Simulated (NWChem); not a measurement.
Run report: C$_{3}$H$_{4}$F$_{2}$, single-point calculation (part 2 of 2)

The same run, continued: C$_{3}$H$_{4}$F$_{2}$; MP2/def2-SVP, RHF (NWChem 7.3.0). A bond length was changed on purpose from its optimised value.

Geometry of the input (Å):
```
C  1.2837  -1.2109  1.5018
C  0.1188  0.3020  -0.3500
F  0.9737  0.9621  -1.1421
C  -1.1849  0.4404  -0.5331
F  -1.6906  1.2215  -1.4882
H  1.9234  -1.9640  1.0337
H  1.9103  -0.5995  2.1568
H  0.5344  -1.7182  2.1094
H  -1.9240  -0.0654  0.0727
```

Output, continued
```
 Vector   11  Occ=2.000000D+00  E=-7.406464D-01
              MO Center= -1.6D-01,  8.9D-01, -1.1D+00, r^2= 2.1D+00
   Bfn.  Coefficient  Atom+Function         Bfn.  Coefficient  Atom+Function
  ----- ------------  ---------------      ----- ------------  ---------------
    34      0.326567  3 F  pz                18     -0.269895  2 C  px
    33     -0.269211  3 F  py                46      0.230659  4 C  px
    37     -0.212933  3 F  pz                62      0.212810  5 F  pz
    60     -0.187875  5 F  px                61     -0.176913  5 F  py
    36      0.175494  3 F  py

 Vector   12  Occ=2.000000D+00  E=-7.275866D-01
              MO Center= -1.3D+00,  8.3D-01, -1.0D+00, r^2= 1.9D+00
   Bfn.  Coefficient  Atom+Function         Bfn.  Coefficient  Atom+Function
  ----- ------------  ---------------      ----- ------------  ---------------
    60      0.380253  5 F  px                63     -0.253737  5 F  px
    48      0.240573  4 C  pz                62      0.216962  5 F  pz
    47     -0.197973  4 C  py                32     -0.189553  3 F  px
    61     -0.174833  5 F  py                86      0.175635  9 H  s

 Vector   13  Occ=2.000000D+00  E=-6.994256D-01
              MO Center= -2.8D-01,  9.7D-01, -1.2D+00, r^2= 2.2D+00
   Bfn.  Coefficient  Atom+Function         Bfn.  Coefficient  Atom+Function
  ----- ------------  ---------------      ----- ------------  ---------------
    33      0.346619  3 F  py                61      0.314133  5 F  py
    34      0.285304  3 F  pz                62      0.258490  5 F  pz
    36     -0.235124  3 F  py                64     -0.213112  5 F  py
    37     -0.193533  3 F  pz                65     -0.175363  5 F  pz

 Vector   14  Occ=2.000000D+00  E=-6.724837D-01
              MO Center= -4.7D-01,  1.1D+00, -1.3D+00, r^2= 2.2D+00
   Bfn.  Coefficient  Atom+Function         Bfn.  Coefficient  Atom+Function
  ----- ------------  ---------------      ----- ------------  ---------------
    61     -0.370276  5 F  py                33      0.343901  3 F  py
    62     -0.304666  5 F  pz                34      0.283053  3 F  pz
    64      0.254230  5 F  py                36     -0.235401  3 F  py
    65      0.209185  5 F  pz                37     -0.193749  3 F  pz

 Vector   15  Occ=2.000000D+00  E=-6.642681D-01
              MO Center=  3.1D-01,  9.4D-01, -1.1D+00, r^2= 1.9D+00
   Bfn.  Coefficient  Atom+Function         Bfn.  Coefficient  Atom+Function
  ----- ------------  ---------------      ----- ------------  ---------------
    32      0.506729  3 F  px                35     -0.345971  3 F  px
    60      0.309040  5 F  px                63     -0.206752  5 F  px
    34      0.205249  3 F  pz                33     -0.164088  3 F  py

 Vector   16  Occ=2.000000D+00  E=-6.122233D-01
              MO Center=  1.2D+00, -1.4D+00,  1.7D+00, r^2= 1.2D+00
   Bfn.  Coefficient  Atom+Function         Bfn.  Coefficient  Atom+Function
  ----- ------------  ---------------      ----- ------------  ---------------
     4      0.408708  1 C  px                81     -0.373026  8 H  s
    71      0.187629  6 H  s                 76      0.187963  7 H  s
     7      0.166399  1 C  px                 6     -0.151524  1 C  pz

 Vector   17  Occ=2.000000D+00  E=-6.084877D-01
              MO Center=  1.6D+00, -1.2D+00,  1.5D+00, r^2= 1.2D+00
   Bfn.  Coefficient  Atom+Function         Bfn.  Coefficient  Atom+Function
  ----- ------------  ---------------      ----- ------------  ---------------
     5      0.351527  1 C  py                71     -0.322959  6 H  s
    76      0.322764  7 H  s                  6      0.289469  1 C  pz

 Vector   18  Occ=2.000000D+00  E=-5.768864D-01
              MO Center= -1.4D+00,  6.3D-01, -7.7D-01, r^2= 1.8D+00
   Bfn.  Coefficient  Atom+Function         Bfn.  Coefficient  Atom+Function
  ----- ------------  ---------------      ----- ------------  ---------------
    60      0.372405  5 F  px                86     -0.328741  9 H  s
    63     -0.275994  5 F  px                46      0.265073  4 C  px
    62     -0.196489  5 F  pz                18     -0.168686  2 C  px
    61      0.165274  5 F  py                32     -0.162407  3 F  px
    16      0.159911  2 C  s                 17      0.155700  2 C  s

 Vector   19  Occ=2.000000D+00  E=-3.767790D-01
              MO Center=  6.3D-01, -2.9D-01,  3.8D-01, r^2= 2.4D+00
   Bfn.  Coefficient  Atom+Function         Bfn.  Coefficient  Atom+Function
  ----- ------------  ---------------      ----- ------------  ---------------
    17      0.331594  2 C  s                 20      0.233933  2 C  pz
     6     -0.196972  1 C  pz                18      0.191069  2 C  px
    19     -0.191076  2 C  py                 9     -0.182013  1 C  pz
    23      0.181099  2 C  pz                 3      0.164336  1 C  s
     5      0.160973  1 C  py                34      0.152655  3 F  pz

 Vector   20  Occ=2.000000D+00  E=-3.684393D-01
              MO Center= -5.4D-01,  4.6D-01, -5.4D-01, r^2= 1.7D+00
   Bfn.  Coefficient  Atom+Function         Bfn.  Coefficient  Atom+Function
  ----- ------------  ---------------      ----- ------------  ---------------
    47      0.312467  4 C  py                19      0.306347  2 C  py
    48      0.257156  4 C  pz                20      0.252395  2 C  pz
    50      0.219294  4 C  py                22      0.195905  2 C  py
    51      0.180480  4 C  pz                61      0.168848  5 F  py
    33      0.162551  3 F  py                23      0.161418  2 C  pz

 Vector   21  Occ=0.000000D+00  E= 2.063540D-02
              MO Center=  8.4D-01, -6.5D-01,  8.1D-01, r^2= 2.7D+00
   Bfn.  Coefficient  Atom+Function         Bfn.  Coefficient  Atom+Function
  ----- ------------  ---------------      ----- ------------  ---------------
     3      0.521264  1 C  s                 17     -0.485515  2 C  s
     9     -0.322001  1 C  pz                 6     -0.273945  1 C  pz
     8      0.263151  1 C  py                20     -0.231286  2 C  pz
     5      0.223813  1 C  py                23     -0.220325  2 C  pz
     2      0.211137  1 C  s                  7     -0.196675  1 C  px

 Vector   22  Occ=0.000000D+00  E= 1.684863D-01
              MO Center=  1.1D+00, -1.5D+00,  1.8D+00, r^2= 5.5D+00
   Bfn.  Coefficient  Atom+Function         Bfn.  Coefficient  Atom+Function
  ----- ------------  ---------------      ----- ------------  ---------------
     3      2.638759  1 C  s                 82     -1.388317  8 H  s
    72     -1.213941  6 H  s                 77     -1.213933  7 H  s
    87     -0.606453  9 H  s                  9      0.451376  1 C  pz
     8     -0.369445  1 C  py                45      0.331124  4 C  s
    49     -0.225519  4 C  px                 7      0.218618  1 C  px

 Vector   23  Occ=0.000000D+00  E= 1.961600D-01
              MO Center= -5.0D-01,  3.4D-01, -4.0D-01, r^2= 2.3D+00
   Bfn.  Coefficient  Atom+Function         Bfn.  Coefficient  Atom+Function
  ----- ------------  ---------------      ----- ------------  ---------------
    22      0.573765  2 C  py                50     -0.572866  4 C  py
    23      0.472405  2 C  pz                51     -0.471570  4 C  pz
    19      0.324210  2 C  py                47     -0.305641  4 C  py
    20      0.266888  2 C  pz                48     -0.251514  4 C  pz

 Vector   24  Occ=0.000000D+00  E= 2.214195D-01
              MO Center= -7.8D-01, -7.6D-01,  9.3D-01, r^2= 7.4D+00
   Bfn.  Coefficient  Atom+Function         Bfn.  Coefficient  Atom+Function
  ----- ------------  ---------------      ----- ------------  ---------------
    87      1.976438  9 H  s                 45     -1.422401  4 C  s
    72     -0.908565  6 H  s                 77     -0.908352  7 H  s
    82      0.782994  8 H  s                  7      0.720234  1 C  px
     3      0.670868  1 C  s                 51     -0.568027  4 C  pz
    49      0.527665  4 C  px                50      0.472893  4 C  py

 Vector   25  Occ=0.000000D+00  E= 2.397745D-01
              MO Center=  2.1D+00, -1.3D+00,  1.6D+00, r^2= 3.8D+00
   Bfn.  Coefficient  Atom+Function         Bfn.  Coefficient  Atom+Function
  ----- ------------  ---------------      ----- ------------  ---------------
    72      1.760594  6 H  s                 77     -1.760725  7 H  s
     8      0.984873  1 C  py                 9      0.810647  1 C  pz
     5      0.248463  1 C  py                 6      0.204511  1 C  pz

 Vector   26  Occ=0.000000D+00  E= 2.459929D-01
              MO Center= -2.0D-01, -1.3D+00,  1.6D+00, r^2= 6.4D+00
   Bfn.  Coefficient  Atom+Function         Bfn.  Coefficient  Atom+Function
  ----- ------------  ---------------      ----- ------------  ---------------
    82      1.848252  8 H  s                 87     -1.398417  9 H  s
    45      1.062421  4 C  s                  7      0.922361  1 C  px
    72     -0.700040  6 H  s                 77     -0.700109  7 H  s
     9     -0.439588  1 C  pz                51      0.439322  4 C  pz
     8      0.370705  1 C  py                50     -0.364108  4 C  py

 Vector   27  Occ=0.000000D+00  E= 2.776885D-01
              MO Center= -4.4D-01,  4.5D-01, -5.4D-01, r^2= 3.2D+00
   Bfn.  Coefficient  Atom+Function         Bfn.  Coefficient  Atom+Function
  ----- ------------  ---------------      ----- ------------  ---------------
    17      0.947565  2 C  s                 45      0.776257  4 C  s
    31     -0.660587  3 F  s                 59     -0.632277  5 F  s
    49     -0.619251  4 C  px                87     -0.476544  9 H  s
    21      0.406779  2 C  px                23     -0.360575  2 C  pz
    51     -0.325601  4 C  pz                22      0.300965  2 C  py

 Vector   28  Occ=0.000000D+00  E= 4.540150D-01
              MO Center= -5.8D-01,  3.3D-01, -3.9D-01, r^2= 4.7D+00
   Bfn.  Coefficient  Atom+Function         Bfn.  Coefficient  Atom+Function
  ----- ------------  ---------------      ----- ------------  ---------------
    59     -1.020464  5 F  s                 51     -0.996207  4 C  pz
    45      0.977973  4 C  s                 23      0.853674  2 C  pz
    31      0.825613  3 F  s                 50      0.815644  4 C  py
    21     -0.804996  2 C  px                22     -0.710122  2 C  py
    49     -0.427953  4 C  px                86     -0.311684  9 H  s

 Vector   29  Occ=0.000000D+00  E= 5.374299D-01
              MO Center=  4.3D-01, -1.9D-01,  2.5D-01, r^2= 4.9D+00
   Bfn.  Coefficient  Atom+Function         Bfn.  Coefficient  Atom+Function
  ----- ------------  ---------------      ----- ------------  ---------------
    17      4.953011  2 C  s                 45     -4.475142  4 C  s
    21     -2.404676  2 C  px                49     -2.338827  4 C  px
    23     -0.902021  2 C  pz                22      0.719933  2 C  py
     7     -0.691359  1 C  px                87     -0.518700  9 H  s
    31     -0.479847  3 F  s                 81     -0.450328  8 H  s

 Vector   30  Occ=0.000000D+00  E= 5.448089D-01
              MO Center= -7.6D-01,  2.1D-01, -2.4D-01, r^2= 3.1D+00
   Bfn.  Coefficient  Atom+Function         Bfn.  Coefficient  Atom+Function
  ----- ------------  ---------------      ----- ------------  ---------------
    45      3.699510  4 C  s                 49      2.161524  4 C  px
    17     -2.148573  2 C  s                 21      1.580918  2 C  px
    16     -1.077872  2 C  s                 51      0.747630  4 C  pz
    44     -0.670822  4 C  s                 50     -0.594665  4 C  py
     3      0.443608  1 C  s                 31     -0.353102  3 F  s

 center of mass
 --------------
 x =  -0.20694558 y =   0.76245218 z =  -0.89929052

 moments of inertia (a.u.)
 ------------------
         545.884722429562         172.241143989267        -214.167452323332
         172.241143989267         753.430570581508         261.916746933650
        -214.167452323332         261.916746933650         646.613713773535

  Mulliken analysis of the total density
  --------------------------------------

    Atom       Charge   Shell Charges
 -----------   ------   -------------------------------------------------------
    1 C    6     6.06   1.99  0.87  0.36  1.81  1.01  0.02
    2 C    6     5.88   1.99  0.87  0.37  1.76  0.81  0.08
    3 F    9     9.30   1.99  1.13  0.81  3.33  2.04  0.01
    4 C    6     5.77   1.99  0.87  0.21  1.94  0.68  0.09
    5 F    9     9.32   1.99  1.12  0.81  3.34  2.05  0.01
    6 H    1     0.91   0.74  0.14  0.03
    7 H    1     0.91   0.74  0.14  0.03
    8 H    1     0.91   0.74  0.15  0.03
    9 H    1     0.94   0.76  0.16  0.03

       Multipole analysis of the density wrt the origin
       ------------------------------------------------

     L   x y z        total         open         nuclear
     -   - - -        -----         ----         -------
     0   0 0 0     -0.000000      0.000000     40.000000

     1   1 0 0      0.345444      0.000000     -5.106115
     1   0 1 0     -1.217974      0.000000     23.611246
     1   0 0 1      1.483907      0.000000    -27.566998

     2   2 0 0    -19.773614      0.000000    228.508627
     2   1 1 0     -1.151233      0.000000   -100.389957
     2   1 0 1      1.431929      0.000000    124.412701
     2   0 2 0    -21.111506      0.000000    140.844498
     2   0 1 1     -0.817025      0.000000   -164.825801
     2   0 0 2    -20.690279      0.000000    206.479590

                   NWChem MP2 Semi-direct Energy/Gradient Module
                   ---------------------------------------------

                                    C3H4F2 mp2

  Basis functions       =     90
  Molecular orbitals    =     90
  Frozen core           =      5
  Frozen virtuals       =      0
  Active alpha occupied =     15
  Active beta occupied  =     15
  Active alpha virtual  =     70
  Active beta virtual   =     70
  Use MO symmetry       = F
  Use skeleton AO sym   = F

  AO/Fock/Back tols     =   1.0D-11  1.0D-11  1.0D-11

 GA uses MA = F    GA memory limited = T

 Available:
  local mem=  1.26D+08
 global mem=  1.44D+08
 local disk=  0.00D+00
   1 passes of  15:        3145728                      43299                  13519240.
   1 passes of  15: M    126141081           G      144163000           F     122995353.

 Semi-direct pass number   1 of   1  for RHF alpha+beta  at       12.6s
 Done moints_semi at       15.0s
 Done maket at       15.3s
 Done multipass loop at       15.3s

          -------------------------------------------
          SCF energy                -314.326077508918
          Correlation energy          -0.788916875404
          Singlet pairs               -0.494641192339
          Triplet pairs               -0.294275683065
          Total MP2 energy          -315.114994384322
          -------------------------------------------

          ---------------------------------------------------
                    Spin Component Scaled (SCS) MP2
          Same spin pairs                     -0.196183788710
          Same spin scaling factor             0.333333333333
          Opposite spin pairs                 -0.592733086694
          Opposite spin scaling fact.          1.200000000000
          SCS-MP2 correlation energy          -0.776674300269
          Total SCS-MP2 energy              -315.102751809187
          ---------------------------------------------------

 -----------------------
 Task  times  cpu:       15.3s     wall:       15.3s
 Total times  cpu:       15.3s     wall:       15.3s
```

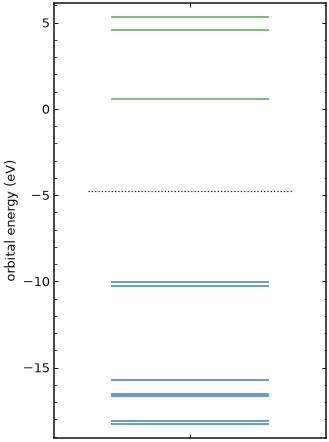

Fig. 1: Orbital energies near the frontier (SCF reference); the dotted line parts filled from empty levels, and levels within 0.02 eV of each other stand side by side. Highest filled −10.03 eV, lowest empty 0.56 eV, 10.59 eV apart.

Timing: a run of the NWChem calculation behind this (9 atoms in its input) took 9 s of wall time on one thread of Intel Xeon 6975P-C (Granite Rapids). Command: `nwchem c3h4f2.nw > c3h4f2.out`. The host was shared, so the time is rough.
